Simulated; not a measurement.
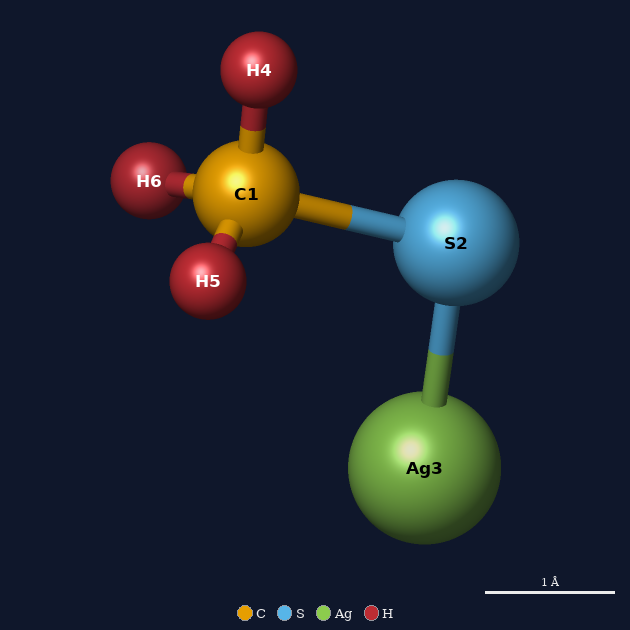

The picture comes from a calculation with the program.

Orthographic view with a scale bar. Charge 0, singlet. Geometry: moved along internal coordinates away from the minimum.

Give an XYZ file in the frame of the picture: x to the right, y up, z towards the viewer, origin at the mean of the atomic positions.

```xyz
6
CH3AgS
C   -0.35   0.36   0.31
S    1.29  -0.03  -0.37
Ag   1.05  -1.78  -1.28
H   -0.25   1.32   0.82
H   -0.64  -0.33   0.99
H   -1.10   0.46  -0.47
```

Run time: the PBE-D4/def2-TZVPP run behind this (6 atoms in its input) took 1.2 s of wall time on 4 threads (processor not recorded). The program was a development build.
